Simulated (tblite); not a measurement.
C3H6N2O2Si: frequency calculation

C3H6N2O2Si, SMILES COc1nnc([SiH3])o1, computed with GFN2-xTB harmonic vibrations, gas phase (tblite 0.8.0).

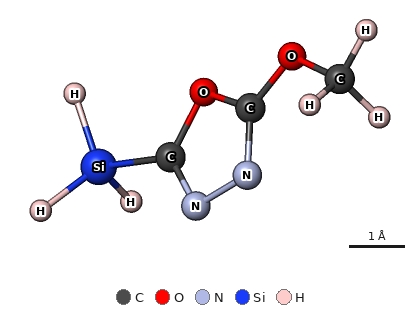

**Figure 1.** The structure as given in the input (ball-and-stick view, seen at a tilt). Bond lengths as drawn: C–H 1.09 Å, C–N 1.29 Å, C–O 1.32 to 1.42 Å, C–Si 1.88 Å, H–Si 1.46 Å and N–N 1.35 Å.

**Input**
```
{"job": {"kind": "ir", "xc": "GFN2-xTB", "basis": "xTB"}, "charge": 0, "multiplicity": 1}
C      3.015649     0.444093     0.535041
O      1.751723     0.774978     1.094115
C      0.730179     0.205902     0.486998
N      0.743378    -0.608932    -0.518399
N     -0.551604    -0.919373    -0.759557
C     -1.281034    -0.288250     0.093650
Si    -3.151312    -0.298644     0.260597
O     -0.507236     0.464467     0.937083
H      3.145459    -0.638974     0.499128
H      3.755478     0.900451     1.188186
H      3.099328     0.843158    -0.477711
H     -3.598392    -1.679328     0.108017
H     -3.703389     0.568669    -0.780125
H     -3.448906     0.231310     1.590838
```

The first line tells a small driver script what to run in tblite; the rest is the geometry in Å.

Hardware: 1 CPU thread, shared host.

Launch command:
```bash
OMP_NUM_THREADS=1 python <driver script> task.json out
```

**Output**
```
mode    cm-1     km/mol
  1     -38.8      0.37
  2      82.9      4.33
  3     108.9      0.29
  4     126.9      3.75
  5     168.4      2.86
  6     225.8      5.15
  7     334.3      4.01
  8     402.6     16.97
  9     513.9     30.06
 10     544.8     72.38
 11     556.8     62.98
 12     677.1      2.23
 13     714.6     15.00
 14     717.4     26.97
 15     753.5    178.75
 16     765.5    165.85
 17     782.6    449.27
 18     951.6      6.33
 19    1018.4     26.88
 20    1063.3     30.31
 21    1123.2      1.64
 22    1136.3     16.91
 23    1157.4      1.05
 24    1168.7     39.90
 25    1309.6    279.35
 26    1389.1      5.29
 27    1436.8     10.30
 28    1461.7      3.77
 29    1527.3     28.11
 30    1604.0    509.29
 31    2278.5    262.77
 32    2285.9    213.69
 33    2312.8    251.19
 34    2976.2     13.20
 35    2989.1     14.41
 36    3040.4      6.01
```

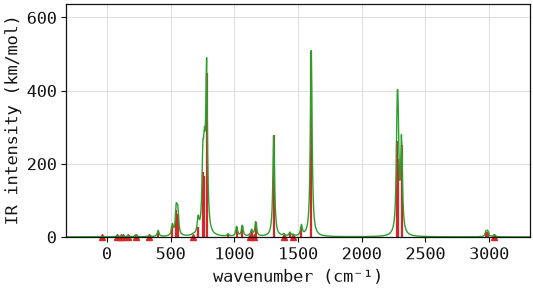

**Figure 2.** Harmonic infrared spectrum, unscaled: sticks (degenerate modes added up, dark ones marked on the axis) with a Lorentzian envelope of 16 cm⁻¹ full width, scaled to the tallest stick; imaginary modes are drawn at negative wavenumbers. 36 modes from 39i to 3040 cm⁻¹, 1 imaginary beyond 8i (39i cm⁻¹): not a clean minimum; so soft a mode can be a shallow saddle, an incomplete relaxation or noise of the force constants. The strongest line is at 1604 cm⁻¹ (509 km/mol).

**Results in brief**

| quantity | value |
| --- | --- |
| outcome | converged |
| total energy | −685.3144 eV |
| zero-point energy | 56.7630 kcal/mol |
| peak memory | 0.18 GiB |

Run time: the GFN2-xTB harmonic vibrations run behind this (14 atoms in its input) took 0.44 s of wall time on one thread of Intel Xeon Platinum 8488C. The machine was shared with other jobs.
